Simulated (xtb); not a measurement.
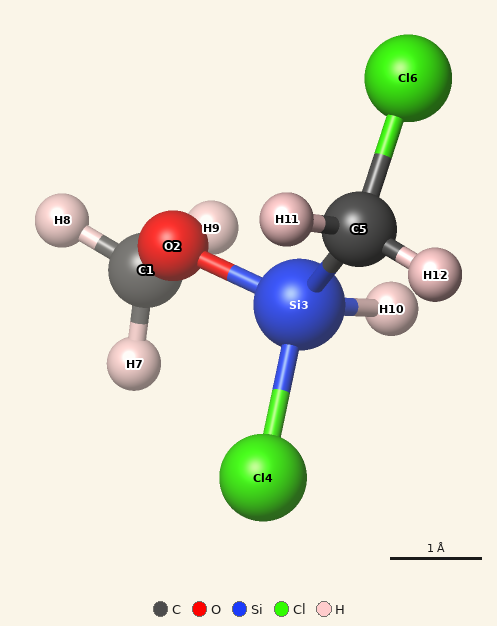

**Figure 1.** The starting structure (ball-and-stick view, seen at a tilt; atoms are numbered from 1 in the order of the input). Bond lengths as drawn: Cl–Si 2.03 Å, C–Cl 1.80 Å, C–H 1.07 to 1.13 Å, C–O 1.36 Å, C–Si 1.87 Å, H–Si 1.45 Å and O–Si 1.65 Å.

# Geometry relaxation, with input and output: C2H6Cl2OSi (part 1 of 5)

C2H6Cl2OSi, computed with GFN2-xTB (xtb 6.7.1).

The geometry: force field.

### Log
```
* xtb version 6.7.1
   ID    Z sym.   atoms
    1    6 C      1, 5
    2    8 O      2
    3   14 Si     3
    4   17 Cl     4, 6
    5    1 H      7-12

           -------------------------------------------------
          |                Calculation Setup                |
           -------------------------------------------------

          program call               : xtb geom.xyz --ohess --json --gfn2
          coordinate file            : geom.xyz
          omp threads                :                     1

           -------------------------------------------------
          |                 G F N 2 - x T B                 |
           -------------------------------------------------

      * Hamiltonian:
        H0-scaling (s, p, d)           1.850000    2.230000    2.230000
        zeta-weighting                 0.500000
      * Dispersion:
        s8                             2.700000
        a1                             0.520000
        a2                             5.000000
        s9                             5.000000
      * Repulsion:
        kExp                           1.500000    1.000000
        rExp                           1.000000
      * Coulomb:
        alpha                          2.000000
        third order                    shell-resolved
        anisotropic                    true
        a3                             3.000000
        a5                             4.000000
        cn-shift                       1.200000
        cn-exp                         4.000000
        max-rad                        5.000000

          ...................................................
          :                      SETUP                      :
          :.................................................:
          :  # basis functions                  48          :
          :  # atomic orbitals                  45          :
          :  # shells                           21          :
          :  # electrons                        38          :
          :  max. iterations                   250          :
          :  Hamiltonian                  GFN2-xTB          :
          :  restarted?                      false          :
          :  GBSA solvation                  false          :
          :  PC potential                    false          :
          :  electronic temp.          300.0000000     K    :
          :  accuracy                    1.0000000          :
          :  -> integral cutoff          0.2500000E+02      :
          :  -> integral neglect         0.1000000E-07      :
          :  -> SCF convergence          0.1000000E-05 Eh   :
          :  -> wf. convergence          0.1000000E-03 e    :
          :  Broyden damping             0.4000000          :
          :  net charge                          0          :
          :  unpaired electrons                  0          :
          ...................................................

 iter      E             dE          RMSdq      gap      omega  full diag
   1    -22.3180452 -0.223180E+02  0.771E+00    6.32       0.0  T
   2    -22.4277670 -0.109722E+00  0.424E+00    5.69       1.0  T
   3    -22.4295572 -0.179018E-02  0.295E+00    6.10       1.0  T
   4    -22.4344001 -0.484296E-02  0.114E+00    5.60       1.0  T
   5    -22.4393026 -0.490249E-02  0.819E-01    5.93       1.0  T
   6    -22.4408772 -0.157453E-02  0.277E-01    5.86       1.0  T
   7    -22.4410965 -0.219387E-03  0.209E-01    5.82       1.0  T
   8    -22.4411456 -0.490929E-04  0.796E-02    5.80       1.0  T
   9    -22.4411559 -0.102295E-04  0.373E-02    5.81       1.0  T
  10    -22.4411617 -0.580710E-05  0.148E-02    5.80       2.0  T
  11    -22.4411622 -0.518387E-06  0.793E-03    5.81       3.6  T
  12    -22.4411626 -0.418105E-06  0.359E-03    5.81       8.0  T
  13    -22.4411627 -0.515826E-07  0.214E-03    5.81      13.5  T
  14    -22.4411627 -0.149398E-07  0.193E-03    5.81      14.9  T
  15    -22.4411627 -0.112790E-07  0.615E-04    5.81      46.9  T
  16    -22.4411627 -0.180330E-08  0.245E-04    5.81     117.7  T

   *** convergence criteria satisfied after 16 iterations ***

         #    Occupation            Energy/Eh            Energy/eV
      -------------------------------------------------------------
         1        2.0000           -1.0637620             -28.9464
       ...           ...                  ...                  ...
        13        2.0000           -0.4741023             -12.9010
        14        2.0000           -0.4614761             -12.5574
        15        2.0000           -0.4487276             -12.2105
        16        2.0000           -0.4436000             -12.0710
        17        2.0000           -0.4404316             -11.9848
        18        2.0000           -0.4190383             -11.4026
        19        2.0000           -0.4102300             -11.1629 (HOMO)
        20                         -0.1968715              -5.3571 (LUMO)
        21                         -0.1883203              -5.1245
        22                         -0.1759149              -4.7869
        23                         -0.1414444              -3.8489
        24                         -0.0551484              -1.5007
       ...                                ...                  ...
        45                          0.7560914              20.5743
      -------------------------------------------------------------
                  HL-Gap            0.2133585 Eh            5.8058 eV
             Fermi-level           -0.3035507 Eh           -8.2600 eV

 SCC (total)                   0 d,  0 h,  0 min,  0.017 sec
 SCC setup                      ...        0 min,  0.000 sec (  0.785%)
 Dispersion                     ...        0 min,  0.000 sec (  0.420%)
 classical contributions        ...        0 min,  0.000 sec (  0.083%)
 integral evaluation            ...        0 min,  0.002 sec ( 11.191%)
 iterations                     ...        0 min,  0.011 sec ( 63.800%)
 molecular gradient             ...        0 min,  0.004 sec ( 22.620%)
 printout                       ...        0 min,  0.000 sec (  0.968%)

         :::::::::::::::::::::::::::::::::::::::::::::::::::::
         ::                     SUMMARY                     ::
         :::::::::::::::::::::::::::::::::::::::::::::::::::::
         :: total energy             -22.305689255596 Eh    ::
         :: gradient norm              0.087383676711 Eh/a0 ::
         :: HOMO-LUMO gap              5.805780243889 eV    ::
         ::.................................................::
         :: SCC energy               -22.441137205535 Eh    ::
         :: -> isotropic ES            0.043303824432 Eh    ::
         :: -> anisotropic ES          0.001691808080 Eh    ::
         :: -> anisotropic XC         -0.001015200832 Eh    ::
         :: -> dispersion             -0.008848101059 Eh    ::
         :: repulsion energy           0.135447949939 Eh    ::
         :: add. restraining           0.000000000000 Eh    ::
         :: total charge              -0.000000000000 e     ::
         :::::::::::::::::::::::::::::::::::::::::::::::::::::

      -----------------------------------------------------------
     |                   =====================                   |
     |                        A N C O P T                        |
     |                   =====================                   |
     |               Approximate Normal Coordinate               |
     |                Rational Function Optimizer                |
      -----------------------------------------------------------

          ...................................................
          :                      SETUP                      :
          :.................................................:
          :   optimization level            normal          :
          :   max. optcycles                   200          :
          :   ANC micro-cycles                  20          :
          :   degrees of freedom                30          :
          :.................................................:
          :   RF solver                   davidson          :
          :   write xtbopt.log                true          :
          :   linear?                        false          :
          :   energy convergence         0.5000000E-05 Eh   :
          :   grad. convergence          0.1000000E-02 Eh/α :
          :   maximum RF displ.          1.0000000          :
          :   Hlow (freq-cutoff)         0.1000000E-01      :
          :   Hmax (freq-cutoff)         5.0000000          :
          :   S6 in model hess.         20.0000000          :
          ...................................................

generating ANC from exact Hessian ...
Using Lindh-Hessian (1995)
 Shifting diagonal of input Hessian by    6.8190212149578560E-003
 Lowest  eigenvalues of input Hessian
    0.000000    0.000000    0.000000    0.000000    0.000000    0.000000
    0.010000    0.010892    0.012620    0.014735    0.017484    0.021302
    0.026617    0.030232    0.041226    0.052090    0.057798    0.071835
 Highest eigenvalues
    0.963224    1.028391    1.056566    1.181178    1.368890    1.776587

........................................................................
.............................. CYCLE    1 ..............................
........................................................................

 iter      E             dE          RMSdq      gap      omega  full diag
   1    -22.4411627 -0.224412E+02  0.131E-04    5.81       0.0  T
   2    -22.4411627 -0.276437E-10  0.108E-04    5.81     268.0  T
   3    -22.4411627 -0.192450E-10  0.826E-05    5.81     349.6  T
     SCC iter.                  ...        0 min,  0.003 sec
     gradient                   ...        0 min,  0.004 sec
 * total energy  :   -22.3056893 Eh     change       -0.4033645E-09 Eh
   gradient norm :     0.0873831 Eh/α   predicted     0.0000000E+00 (-100.00%)
   displ. norm   :     0.2524296 α      lambda       -0.1017251E-01
   maximum displ.:     0.1117112 α      in ANC's #14, #10, #5, ...

........................................................................
.............................. CYCLE    2 ..............................
........................................................................

 iter      E             dE          RMSdq      gap      omega  full diag
   1    -22.4470205 -0.224470E+02  0.438E-01    5.85       0.0  T
   2    -22.4470852 -0.646518E-04  0.252E-01    5.87       1.0  T
   3    -22.4470576  0.275806E-04  0.999E-02    5.83       1.0  T
   4    -22.4470998 -0.421822E-04  0.397E-02    5.86       1.0  T
   5    -22.4471064 -0.664994E-05  0.195E-02    5.85       1.5  T
   6    -22.4471070 -0.614402E-06  0.146E-02    5.85       2.0  T
   7    -22.4471079 -0.824416E-06  0.918E-03    5.85       3.1  T
   8    -22.4471083 -0.415800E-06  0.710E-03    5.85       4.1  T
   9    -22.4471085 -0.173528E-06  0.239E-03    5.85      12.1  T
  10    -22.4471085 -0.704857E-08  0.111E-03    5.85      25.9  T
  11    -22.4471085 -0.191818E-08  0.257E-04    5.85     112.2  T
  12    -22.4471085 -0.133902E-09  0.155E-04    5.85     186.8  T
     SCC iter.                  ...        0 min,  0.008 sec
     gradient                   ...        0 min,  0.004 sec
 * total energy  :   -22.3126872 Eh     change       -0.6997939E-02 Eh
   gradient norm :     0.0405816 Eh/α   predicted    -0.5410357E-02 ( -22.69%)
   displ. norm   :     0.3123897 α      lambda       -0.4040011E-02
   maximum displ.:     0.1818044 α      in ANC's #5, #4, #3, ...

........................................................................
.............................. CYCLE    3 ..............................
........................................................................

 iter      E             dE          RMSdq      gap      omega  full diag
   1    -22.4516787 -0.224517E+02  0.253E-01    5.93       0.0  T
   2    -22.4517145 -0.358309E-04  0.177E-01    5.96       1.0  T
   3    -22.4517089  0.562109E-05  0.885E-02    5.93       1.0  T
   4    -22.4517189 -0.100230E-04  0.445E-02    5.95       1.0  T
   5    -22.4517274 -0.844711E-05  0.178E-02    5.94       1.6  T
   6    -22.4517277 -0.333322E-06  0.106E-02    5.94       2.7  T
   7    -22.4517280 -0.275826E-06  0.530E-03    5.94       5.4  T
   8    -22.4517281 -0.135853E-06  0.319E-03    5.94       9.0  T
   9    -22.4517282 -0.523425E-07  0.109E-03    5.94      26.5  T
  10    -22.4517282 -0.386225E-08  0.692E-04    5.94      41.7  T
  11    -22.4517282 -0.133066E-08  0.402E-04    5.94      71.8  T
     SCC iter.                  ...        0 min,  0.008 sec
     gradient                   ...        0 min,  0.004 sec
 * total energy  :   -22.3151706 Eh     change       -0.2483424E-02 Eh
   gradient norm :     0.0143624 Eh/α   predicted    -0.2217130E-02 ( -10.72%)
   displ. norm   :     0.2593697 α      lambda       -0.1069039E-02
   maximum displ.:     0.1597465 α      in ANC's #5, #4, #3, ...

........................................................................
.............................. CYCLE    4 ..............................
........................................................................

 iter      E             dE          RMSdq      gap      omega  full diag
   1    -22.4525675 -0.224526E+02  0.212E-01    5.97       0.0  T
   2    -22.4525736 -0.609667E-05  0.141E-01    5.99       1.0  T
   3    -22.4525597  0.138497E-04  0.427E-02    5.97       1.0  T
   4    -22.4525771 -0.173701E-04  0.206E-02    5.99       1.4  T
   5    -22.4525774 -0.351355E-06  0.111E-02    5.98       2.6  T
   6    -22.4525776 -0.169553E-06  0.530E-03    5.98       5.4  T
   7    -22.4525777 -0.607315E-07  0.350E-03    5.98       8.2  T
   8    -22.4525777 -0.459340E-07  0.212E-03    5.98      13.6  T
   9    -22.4525778 -0.300135E-07  0.820E-04    5.98      35.2  T
  10    -22.4525778 -0.241301E-08  0.486E-04    5.98      59.4  T
     SCC iter.                  ...        0 min,  0.007 sec
     gradient                   ...        0 min,  0.004 sec
 * total energy  :   -22.3159984 Eh     change       -0.8278303E-03 Eh
   gradient norm :     0.0150797 Eh/α   predicted    -0.5704797E-03 ( -31.09%)
   displ. norm   :     0.3617260 α      lambda       -0.1155458E-02
   maximum displ.:     0.2337544 α      in ANC's #5, #4, #3, ...

........................................................................
.............................. CYCLE    5 ..............................
........................................................................
```

The xtb run behind this (12 atoms in its input) needed 1.1 s on one thread of Arm Neoverse N1. The command was `xtb geom.xyz --ohess --json --gfn2 > run.log`. The host was shared with other jobs, which can slow a run.
